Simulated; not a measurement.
**Run report: InPH4Cl2O, molecular dynamics (part 1 of 5)**

InPH4Cl2O, computed with RKS PBE-D4/def2-SVP.

It belongs to a series of runs on one base structure; here: dynamics from the highest image of the converged band. Figures and captions count atoms from 1; the log counts them from 0 in places.

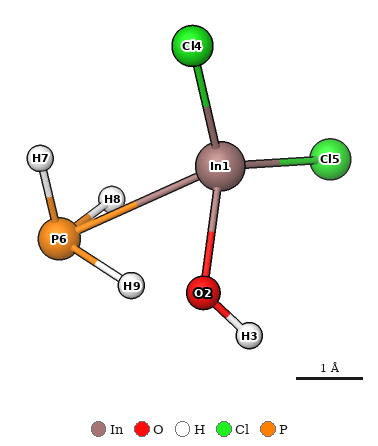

The input geometry (ball-and-stick view, seen at a tilt; atoms are numbered from 1 in the order of the input). Sticks mark near contacts.

### Key numbers

```tsv
quantity	value
outcome	finished
mean temperature over the second half	376 K
trajectory	200 steps, 100 fs
ensemble	nve
temperature in the input	300.0 K
time step	0.5 fs
potential energy (last step)	−41593.5798 eV
mean-field energy (last step)	−41593.3312 eV
largest force (length of the vector) (last step)	0.485 eV/Å
hardware	4 threads of Arm Neoverse V1, 24 GiB of memory available, shared host
wall time	4.6 min (CPU time 17 min)
peak memory	0.18 GiB
```

So short a trajectory is not equilibrated.

### Input file
```yaml
crystal:
  periodic: [false, false, false]
  atoms:
    - { symbol: In, position_ang: [0.298803, 0.324042, 0.076118] }
    - { symbol: O, position_ang: [-0.041224, -0.022103, 2.141938] }
    - { symbol: H, position_ang: [-0.948722, -0.313696, 2.371642] }
    - { symbol: Cl, position_ang: [2.33304, -0.491059, -0.792171] }
    - { symbol: Cl, position_ang: [-1.667788, 0.359538, -1.235674] }
    - { symbol: P, position_ang: [0.682942, 2.817815, 1.464659] }
    - { symbol: H, position_ang: [1.90381, 2.456458, 0.791245] }
    - { symbol: H, position_ang: [-0.113148, 2.9863, 0.274448] }
    - { symbol: H, position_ang: [0.179387, 1.396404, 2.069092] }
basis:
  gaussian: { orbitals: def2-SVP }
hamiltonian:
  xc: pbe
  dispersion: d4
md:
  timestep: 0.5
  n_steps: 200
  ensemble: nve
  temperature: 300.0
  initial_velocities: maxwell_boltzmann
  seed: 3751
```

Launched with:
```bash
dft run input.yaml --threads 4 --pin off --max-ram 5120MiB --backend cpu --events-out ev --progress --plain --runs-dir out
```

### Log
```
Engine: dft, aarch64-unknown-linux-gnu
Functional definition: PBE
  parameter kappa = 0.804
  parameter beta = 0.06672455060314922
  exchange = pbe_x(kappa = kappa, mu = beta*pi^2/3)
  correlation = pbe_c(beta = beta)
1288 factors; their error is unknown
mean field evaluation 1: about -41586.0603 eV, gradient 6.0e1 eV
mean field evaluation 2: about -41475.4177 eV, gradient 1.8e2 eV
mean field evaluation 4: about -41592.2487 eV, gradient 1.8e1 eV
mean field evaluation 8: about -41593.2215 eV, gradient 1.4e-1 eV
mean field evaluation 16: about -41593.1848 eV, gradient 4.6e-4 eV
mean field -41593.18476070 eV, -1528.5213470826 hartree, gradient 3.6e-5 eV, S^2 0.000000; 0 other end points of the search recorded, 0 dependent functions left out
the calculation of the forces begins
reference -41593.18480958 eV, -1528.5213488787 hartree; 41, 41 occupied and 73, 73 virtual orbitals, 1288 factors
md step     0: t =     0.00 fs  T =   300.0 K  F+E_penalty+E_count = -41593.45029694 eV  E_kin = 0.271446 eV  conserved = -41593.17885094 eV  (28 SCF iters)
these checks for a lower state are left out or cut short: starts, cluster_reference, orbital_swaps, neighbouring_geometries, increment
1288 factors; their error is unknown
mean field -41593.18192597 eV, -1528.5212429083 hartree, gradient 1.6e-5 eV, S^2 0.000000; 0 other end points of the search recorded, 0 dependent functions left out
the calculation of the forces begins
reference -41593.18197486 eV, -1528.5212447049 hartree; 41, 41 occupied and 73, 73 virtual orbitals, 1288 factors
md step     1: t =     0.50 fs  T =   296.9 K  F+E_penalty+E_count = -41593.44747950 eV  E_kin = 0.268660 eV  conserved = -41593.17881975 eV  (29 SCF iters, 3 dispersion substeps)
[... from here on the SCF iterations and repeated set-up lines of each step are left out, up to the last step ...]
md step     2: t =     1.00 fs  T =   288.2 K  F+E_penalty+E_count = -41593.43953648 eV  E_kin = 0.260799 eV  conserved = -41593.17873712 eV  (29 SCF iters, 3 dispersion substeps)
md step     3: t =     1.50 fs  T =   275.3 K  F+E_penalty+E_count = -41593.42776904 eV  E_kin = 0.249135 eV  conserved = -41593.17863454 eV  (29 SCF iters, 3 dispersion substeps)
md step     4: t =     2.00 fs  T =   260.0 K  F+E_penalty+E_count = -41593.41380509 eV  E_kin = 0.235263 eV  conserved = -41593.17854231 eV  (29 SCF iters, 3 dispersion substeps)
md step     5: t =     2.50 fs  T =   243.8 K  F+E_penalty+E_count = -41593.39911217 eV  E_kin = 0.220630 eV  conserved = -41593.17848223 eV  (29 SCF iters, 3 dispersion substeps)
md step     6: t =     3.00 fs  T =   227.9 K  F+E_penalty+E_count = -41593.38465101 eV  E_kin = 0.206189 eV  conserved = -41593.17846221 eV  (29 SCF iters, 3 dispersion substeps)
md step     7: t =     3.50 fs  T =   212.5 K  F+E_penalty+E_count = -41593.37075037 eV  E_kin = 0.192275 eV  conserved = -41593.17847544 eV  (29 SCF iters, 3 dispersion substeps)
md step     8: t =     4.00 fs  T =   197.5 K  F+E_penalty+E_count = -41593.35721974 eV  E_kin = 0.178718 eV  conserved = -41593.17850128 eV  (29 SCF iters, 3 dispersion substeps)
md step     9: t =     4.50 fs  T =   182.5 K  F+E_penalty+E_count = -41593.34367092 eV  E_kin = 0.165158 eV  conserved = -41593.17851312 eV  (29 SCF iters, 3 dispersion substeps)
md step    10: t =     5.00 fs  T =   167.4 K  F+E_penalty+E_count = -41593.32994306 eV  E_kin = 0.151456 eV  conserved = -41593.17848702 eV  (29 SCF iters, 3 dispersion substeps)
md step    11: t =     5.50 fs  T =   152.6 K  F+E_penalty+E_count = -41593.31646666 eV  E_kin = 0.138050 eV  conserved = -41593.17841636 eV  (29 SCF iters, 3 dispersion substeps)
md step    12: t =     6.00 fs  T =   139.3 K  F+E_penalty+E_count = -41593.30435370 eV  E_kin = 0.126033 eV  conserved = -41593.17832073 eV  (29 SCF iters, 3 dispersion substeps)
md step    13: t =     6.50 fs  T =   129.1 K  F+E_penalty+E_count = -41593.29508624 eV  E_kin = 0.116845 eV  conserved = -41593.17824094 eV  (29 SCF iters, 3 dispersion substeps)
md step    14: t =     7.00 fs  T =   123.4 K  F+E_penalty+E_count = -41593.28989207 eV  E_kin = 0.111675 eV  conserved = -41593.17821680 eV  (29 SCF iters, 3 dispersion substeps)
md step    15: t =     7.50 fs  T =   122.5 K  F+E_penalty+E_count = -41593.28914296 eV  E_kin = 0.110882 eV  conserved = -41593.17826141 eV  (29 SCF iters, 3 dispersion substeps)
md step    16: t =     8.00 fs  T =   125.8 K  F+E_penalty+E_count = -41593.29215997 eV  E_kin = 0.113809 eV  conserved = -41593.17835132 eV  (29 SCF iters, 3 dispersion substeps)
md step    17: t =     8.50 fs  T =   131.7 K  F+E_penalty+E_count = -41593.29756640 eV  E_kin = 0.119124 eV  conserved = -41593.17844202 eV  (29 SCF iters, 3 dispersion substeps)
md step    18: t =     9.00 fs  T =   138.7 K  F+E_penalty+E_count = -41593.30396136 eV  E_kin = 0.125466 eV  conserved = -41593.17849544 eV  (29 SCF iters, 3 dispersion substeps)
md step    19: t =     9.50 fs  T =   145.9 K  F+E_penalty+E_count = -41593.31050606 eV  E_kin = 0.132007 eV  conserved = -41593.17849869 eV  (29 SCF iters, 3 dispersion substeps)
md step    20: t =    10.00 fs  T =   153.3 K  F+E_penalty+E_count = -41593.31713258 eV  E_kin = 0.138667 eV  conserved = -41593.17846545 eV  (29 SCF iters, 3 dispersion substeps)
md step    21: t =    10.50 fs  T =   161.3 K  F+E_penalty+E_count = -41593.32434555 eV  E_kin = 0.145922 eV  conserved = -41593.17842364 eV  (29 SCF iters, 3 dispersion substeps)
md step    22: t =    11.00 fs  T =   170.6 K  F+E_penalty+E_count = -41593.33278782 eV  E_kin = 0.154385 eV  conserved = -41593.17840249 eV  (29 SCF iters, 3 dispersion substeps)
md step    23: t =    11.50 fs  T =   181.7 K  F+E_penalty+E_count = -41593.34278364 eV  E_kin = 0.164362 eV  conserved = -41593.17842150 eV  (29 SCF iters, 3 dispersion substeps)
md step    24: t =    12.00 fs  T =   194.0 K  F+E_penalty+E_count = -41593.35402760 eV  E_kin = 0.175542 eV  conserved = -41593.17848533 eV  (29 SCF iters, 3 dispersion substeps)
md step    25: t =    12.50 fs  T =   206.6 K  F+E_penalty+E_count = -41593.36550551 eV  E_kin = 0.186922 eV  conserved = -41593.17858342 eV  (29 SCF iters, 3 dispersion substeps)
md step    26: t =    13.00 fs  T =   217.7 K  F+E_penalty+E_count = -41593.37566506 eV  E_kin = 0.196974 eV  conserved = -41593.17869123 eV  (29 SCF iters, 3 dispersion substeps)
md step    27: t =    13.50 fs  T =   225.5 K  F+E_penalty+E_count = -41593.38280484 eV  E_kin = 0.204028 eV  conserved = -41593.17877655 eV  (29 SCF iters, 3 dispersion substeps)
md step    28: t =    14.00 fs  T =   228.5 K  F+E_penalty+E_count = -41593.38558518 eV  E_kin = 0.206776 eV  conserved = -41593.17880927 eV  (29 SCF iters, 3 dispersion substeps)
md step    29: t =    14.50 fs  T =   226.3 K  F+E_penalty+E_count = -41593.38349849 eV  E_kin = 0.204724 eV  conserved = -41593.17877457 eV  (29 SCF iters, 3 dispersion substeps)
md step    30: t =    15.00 fs  T =   219.3 K  F+E_penalty+E_count = -41593.37708939 eV  E_kin = 0.198405 eV  conserved = -41593.17868407 eV  (29 SCF iters, 3 dispersion substeps)
md step    31: t =    15.50 fs  T =   209.1 K  F+E_penalty+E_count = -41593.36776057 eV  E_kin = 0.189184 eV  conserved = -41593.17857635 eV  (29 SCF iters, 3 dispersion substeps)
md step    32: t =    16.00 fs  T =   197.5 K  F+E_penalty+E_count = -41593.35718088 eV  E_kin = 0.178683 eV  conserved = -41593.17849825 eV  (29 SCF iters, 3 dispersion substeps)
md step    33: t =    16.50 fs  T =   185.8 K  F+E_penalty+E_count = -41593.34657412 eV  E_kin = 0.168096 eV  conserved = -41593.17847784 eV  (29 SCF iters, 3 dispersion substeps)
md step    34: t =    17.00 fs  T =   174.4 K  F+E_penalty+E_count = -41593.33629325 eV  E_kin = 0.157785 eV  conserved = -41593.17850791 eV  (29 SCF iters, 3 dispersion substeps)
md step    35: t =    17.50 fs  T =   162.9 K  F+E_penalty+E_count = -41593.32592718 eV  E_kin = 0.147375 eV  conserved = -41593.17855221 eV  (29 SCF iters, 3 dispersion substeps)
md step    36: t =    18.00 fs  T =   150.6 K  F+E_penalty+E_count = -41593.31483897 eV  E_kin = 0.136268 eV  conserved = -41593.17857147 eV  (29 SCF iters, 3 dispersion substeps)
md step    37: t =    18.50 fs  T =   137.3 K  F+E_penalty+E_count = -41593.30276568 eV  E_kin = 0.124220 eV  conserved = -41593.17854546 eV  (29 SCF iters, 3 dispersion substeps)
md step    38: t =    19.00 fs  T =   123.4 K  F+E_penalty+E_count = -41593.29014032 eV  E_kin = 0.111662 eV  conserved = -41593.17847876 eV  (29 SCF iters, 3 dispersion substeps)
md step    39: t =    19.50 fs  T =   110.1 K  F+E_penalty+E_count = -41593.27802600 eV  E_kin = 0.099632 eV  conserved = -41593.17839447 eV  (29 SCF iters, 3 dispersion substeps)
md step    40: t =    20.00 fs  T =    98.9 K  F+E_penalty+E_count = -41593.26776542 eV  E_kin = 0.089445 eV  conserved = -41593.17831994 eV  (29 SCF iters, 3 dispersion substeps)
md step    41: t =    20.50 fs  T =    90.9 K  F+E_penalty+E_count = -41593.26054793 eV  E_kin = 0.082270 eV  conserved = -41593.17827772 eV  (29 SCF iters, 3 dispersion substeps)
md step    42: t =    21.00 fs  T =    87.1 K  F+E_penalty+E_count = -41593.25705807 eV  E_kin = 0.078780 eV  conserved = -41593.17827791 eV  (29 SCF iters, 3 dispersion substeps)
md step    43: t =    21.50 fs  T =    87.3 K  F+E_penalty+E_count = -41593.25731154 eV  E_kin = 0.078994 eV  conserved = -41593.17831730 eV  (29 SCF iters, 3 dispersion substeps)
md step    44: t =    22.00 fs  T =    91.0 K  F+E_penalty+E_count = -41593.26071039 eV  E_kin = 0.082332 eV  conserved = -41593.17837882 eV  (29 SCF iters, 3 dispersion substeps)
md step    45: t =    22.50 fs  T =    97.1 K  F+E_penalty+E_count = -41593.26631004 eV  E_kin = 0.087873 eV  conserved = -41593.17843699 eV  (29 SCF iters, 3 dispersion substeps)
md step    46: t =    23.00 fs  T =   104.7 K  F+E_penalty+E_count = -41593.27322553 eV  E_kin = 0.094760 eV  conserved = -41593.17846544 eV  (29 SCF iters, 3 dispersion substeps)
md step    47: t =    23.50 fs  T =   113.4 K  F+E_penalty+E_count = -41593.28104197 eV  E_kin = 0.102592 eV  conserved = -41593.17844952 eV  (29 SCF iters, 3 dispersion substeps)
md step    48: t =    24.00 fs  T =   123.4 K  F+E_penalty+E_count = -41593.29002992 eV  E_kin = 0.111631 eV  conserved = -41593.17839849 eV  (29 SCF iters, 3 dispersion substeps)
md step    49: t =    24.50 fs  T =   135.5 K  F+E_penalty+E_count = -41593.30098596 eV  E_kin = 0.122639 eV  conserved = -41593.17834740 eV  (29 SCF iters, 3 dispersion substeps)
md step    50: t =    25.00 fs  T =   150.7 K  F+E_penalty+E_count = -41593.31468403 eV  E_kin = 0.136342 eV  conserved = -41593.17834189 eV  (29 SCF iters, 3 dispersion substeps)
md step    51: t =    25.50 fs  T =   168.8 K  F+E_penalty+E_count = -41593.33118480 eV  E_kin = 0.152776 eV  conserved = -41593.17840924 eV  (29 SCF iters, 3 dispersion substeps)
md step    52: t =    26.00 fs  T =   188.9 K  F+E_penalty+E_count = -41593.34942531 eV  E_kin = 0.170887 eV  conserved = -41593.17853849 eV  (29 SCF iters, 3 dispersion substeps)
md step    53: t =    26.50 fs  T =   208.5 K  F+E_penalty+E_count = -41593.36738424 eV  E_kin = 0.188699 eV  conserved = -41593.17868554 eV  (29 SCF iters, 3 dispersion substeps)
md step    54: t =    27.00 fs  T =   225.4 K  F+E_penalty+E_count = -41593.38275271 eV  E_kin = 0.203953 eV  conserved = -41593.17879936 eV  (29 SCF iters, 3 dispersion substeps)
md step    55: t =    27.50 fs  T =   237.5 K  F+E_penalty+E_count = -41593.39372437 eV  E_kin = 0.214877 eV  conserved = -41593.17884689 eV  (29 SCF iters, 3 dispersion substeps)
md step    56: t =    28.00 fs  T =   243.9 K  F+E_penalty+E_count = -41593.39950777 eV  E_kin = 0.220682 eV  conserved = -41593.17882603 eV  (29 SCF iters, 3 dispersion substeps)
md step    57: t =    28.50 fs  T =   244.9 K  F+E_penalty+E_count = -41593.40038065 eV  E_kin = 0.221623 eV  conserved = -41593.17875745 eV  (29 SCF iters, 3 dispersion substeps)
md step    58: t =    29.00 fs  T =   241.7 K  F+E_penalty+E_count = -41593.39737721 eV  E_kin = 0.218705 eV  conserved = -41593.17867241 eV  (29 SCF iters, 3 dispersion substeps)
md step    59: t =    29.50 fs  T =   235.6 K  F+E_penalty+E_count = -41593.39180859 eV  E_kin = 0.213210 eV  conserved = -41593.17859861 eV  (29 SCF iters, 3 dispersion substeps)
md step    60: t =    30.00 fs  T =   228.0 K  F+E_penalty+E_count = -41593.38482047 eV  E_kin = 0.206267 eV  conserved = -41593.17855391 eV  (29 SCF iters, 3 dispersion substeps)
md step    61: t =    30.50 fs  T =   219.5 K  F+E_penalty+E_count = -41593.37711129 eV  E_kin = 0.198570 eV  conserved = -41593.17854176 eV  (29 SCF iters, 3 dispersion substeps)
md step    62: t =    31.00 fs  T =   210.3 K  F+E_penalty+E_count = -41593.36887676 eV  E_kin = 0.190325 eV  conserved = -41593.17855127 eV  (29 SCF iters, 3 dispersion substeps)
md step    63: t =    31.50 fs  T =   200.5 K  F+E_penalty+E_count = -41593.35998409 eV  E_kin = 0.181424 eV  conserved = -41593.17855981 eV  (29 SCF iters, 3 dispersion substeps)
md step    64: t =    32.00 fs  T =   189.9 K  F+E_penalty+E_count = -41593.35032593 eV  E_kin = 0.171784 eV  conserved = -41593.17854193 eV  (29 SCF iters, 3 dispersion substeps)
md step    65: t =    32.50 fs  T =   178.8 K  F+E_penalty+E_count = -41593.34022079 eV  E_kin = 0.161740 eV  conserved = -41593.17848030 eV  (29 SCF iters, 3 dispersion substeps)
md step    66: t =    33.00 fs  T =   168.3 K  F+E_penalty+E_count = -41593.33066596 eV  E_kin = 0.152286 eV  conserved = -41593.17838017 eV  (29 SCF iters, 3 dispersion substeps)
md step    67: t =    33.50 fs  T =   160.2 K  F+E_penalty+E_count = -41593.32323987 eV  E_kin = 0.144966 eV  conserved = -41593.17827389 eV  (29 SCF iters, 3 dispersion substeps)
md step    68: t =    34.00 fs  T =   156.3 K  F+E_penalty+E_count = -41593.31959863 eV  E_kin = 0.141392 eV  conserved = -41593.17820687 eV  (29 SCF iters, 3 dispersion substeps)
md step    69: t =    34.50 fs  T =   157.6 K  F+E_penalty+E_count = -41593.32077827 eV  E_kin = 0.142566 eV  conserved = -41593.17821185 eV  (29 SCF iters, 3 dispersion substeps)
md step    70: t =    35.00 fs  T =   164.0 K  F+E_penalty+E_count = -41593.32670547 eV  E_kin = 0.148420 eV  conserved = -41593.17828589 eV  (29 SCF iters, 3 dispersion substeps)
md step    71: t =    35.50 fs  T =   174.5 K  F+E_penalty+E_count = -41593.33624761 eV  E_kin = 0.157856 eV  conserved = -41593.17839119 eV  (29 SCF iters, 3 dispersion substeps)
md step    72: t =    36.00 fs  T =   187.1 K  F+E_penalty+E_count = -41593.34778381 eV  E_kin = 0.169304 eV  conserved = -41593.17847972 eV  (29 SCF iters, 3 dispersion substeps)
md step    73: t =    36.50 fs  T =   200.5 K  F+E_penalty+E_count = -41593.35993971 eV  E_kin = 0.181419 eV  conserved = -41593.17852070 eV  (29 SCF iters, 3 dispersion substeps)
md step    74: t =    37.00 fs  T =   213.9 K  F+E_penalty+E_count = -41593.37207415 eV  E_kin = 0.193562 eV  conserved = -41593.17851253 eV  (29 SCF iters, 3 dispersion substeps)
md step    75: t =    37.50 fs  T =   227.5 K  F+E_penalty+E_count = -41593.38432043 eV  E_kin = 0.205843 eV  conserved = -41593.17847766 eV  (29 SCF iters, 3 dispersion substeps)
md step    76: t =    38.00 fs  T =   241.8 K  F+E_penalty+E_count = -41593.39724838 eV  E_kin = 0.218800 eV  conserved = -41593.17844878 eV  (29 SCF iters, 3 dispersion substeps)
md step    77: t =    38.50 fs  T =   257.4 K  F+E_penalty+E_count = -41593.41135757 eV  E_kin = 0.232902 eV  conserved = -41593.17845535 eV  (29 SCF iters, 3 dispersion substeps)
md step    78: t =    39.00 fs  T =   274.2 K  F+E_penalty+E_count = -41593.42661667 eV  E_kin = 0.248104 eV  conserved = -41593.17851265 eV  (28 SCF iters, 3 dispersion substeps)
md step    79: t =    39.50 fs  T =   291.3 K  F+E_penalty+E_count = -41593.44221215 eV  E_kin = 0.263594 eV  conserved = -41593.17861780 eV  (28 SCF iters, 3 dispersion substeps)
md step    80: t =    40.00 fs  T =   307.1 K  F+E_penalty+E_count = -41593.45659256 eV  E_kin = 0.277844 eV  conserved = -41593.17874853 eV  (29 SCF iters, 3 dispersion substeps)
md step    81: t =    40.50 fs  T =   319.4 K  F+E_penalty+E_count = -41593.46782939 eV  E_kin = 0.288965 eV  conserved = -41593.17886461 eV  (29 SCF iters, 3 dispersion substeps)
md step    82: t =    41.00 fs  T =   326.4 K  F+E_penalty+E_count = -41593.47423661 eV  E_kin = 0.295316 eV  conserved = -41593.17892086 eV  (29 SCF iters, 3 dispersion substeps)
md step    83: t =    41.50 fs  T =   327.3 K  F+E_penalty+E_count = -41593.47506078 eV  E_kin = 0.296176 eV  conserved = -41593.17888507 eV  (29 SCF iters, 3 dispersion substeps)
md step    84: t =    42.00 fs  T =   322.9 K  F+E_penalty+E_count = -41593.47095367 eV  E_kin = 0.292194 eV  conserved = -41593.17875926 eV  (29 SCF iters, 3 dispersion substeps)
md step    85: t =    42.50 fs  T =   315.3 K  F+E_penalty+E_count = -41593.46392121 eV  E_kin = 0.285334 eV  conserved = -41593.17858677 eV  (29 SCF iters, 3 dispersion substeps)
md step    86: t =    43.00 fs  T =   307.5 K  F+E_penalty+E_count = -41593.45664154 eV  E_kin = 0.278203 eV  conserved = -41593.17843829 eV  (29 SCF iters, 3 dispersion substeps)
md step    87: t =    43.50 fs  T =   301.7 K  F+E_penalty+E_count = -41593.45139421 eV  E_kin = 0.273019 eV  conserved = -41593.17837516 eV  (29 SCF iters, 3 dispersion substeps)
md step    88: t =    44.00 fs  T =   299.2 K  F+E_penalty+E_count = -41593.44914874 eV  E_kin = 0.270735 eV  conserved = -41593.17841374 eV  (29 SCF iters, 3 dispersion substeps)
md step    89: t =    44.50 fs  T =   299.3 K  F+E_penalty+E_count = -41593.44932017 eV  E_kin = 0.270800 eV  conserved = -41593.17852028 eV  (29 SCF iters, 3 dispersion substeps)
md step    90: t =    45.00 fs  T =   300.2 K  F+E_penalty+E_count = -41593.45027924 eV  E_kin = 0.271645 eV  conserved = -41593.17863472 eV  (29 SCF iters, 3 dispersion substeps)
md step    91: t =    45.50 fs  T =   300.1 K  F+E_penalty+E_count = -41593.45025823 eV  E_kin = 0.271552 eV  conserved = -41593.17870613 eV  (29 SCF iters, 3 dispersion substeps)
md step    92: t =    46.00 fs  T =   297.8 K  F+E_penalty+E_count = -41593.44813531 eV  E_kin = 0.269422 eV  conserved = -41593.17871313 eV  (29 SCF iters, 3 dispersion substeps)
md step    93: t =    46.50 fs  T =   293.0 K  F+E_penalty+E_count = -41593.44377465 eV  E_kin = 0.265110 eV  conserved = -41593.17866418 eV  (29 SCF iters, 3 dispersion substeps)
md step    94: t =    47.00 fs  T =   286.6 K  F+E_penalty+E_count = -41593.43790057 eV  E_kin = 0.259314 eV  conserved = -41593.17858672 eV  (29 SCF iters, 3 dispersion substeps)
md step    95: t =    47.50 fs  T =   279.8 K  F+E_penalty+E_count = -41593.43167930 eV  E_kin = 0.253168 eV  conserved = -41593.17851163 eV  (29 SCF iters, 3 dispersion substeps)
md step    96: t =    48.00 fs  T =   273.8 K  F+E_penalty+E_count = -41593.42623833 eV  E_kin = 0.247776 eV  conserved = -41593.17846226 eV  (29 SCF iters, 3 dispersion substeps)
md step    97: t =    48.50 fs  T =   269.5 K  F+E_penalty+E_count = -41593.42230327 eV  E_kin = 0.243856 eV  conserved = -41593.17844752 eV  (29 SCF iters, 3 dispersion substeps)
md step    98: t =    49.00 fs  T =   267.0 K  F+E_penalty+E_count = -41593.42006222 eV  E_kin = 0.241602 eV  conserved = -41593.17845990 eV  (29 SCF iters, 3 dispersion substeps)
md step    99: t =    49.50 fs  T =   266.1 K  F+E_penalty+E_count = -41593.41929094 eV  E_kin = 0.240813 eV  conserved = -41593.17847829 eV  (29 SCF iters, 3 dispersion substeps)
md step   100: t =    50.00 fs  T =   266.6 K  F+E_penalty+E_count = -41593.41969104 eV  E_kin = 0.241216 eV  conserved = -41593.17847503 eV  (29 SCF iters, 3 dispersion substeps)
md step   101: t =    50.50 fs  T =   268.4 K  F+E_penalty+E_count = -41593.42130642 eV  E_kin = 0.242874 eV  conserved = -41593.17843223 eV  (29 SCF iters, 3 dispersion substeps)
```
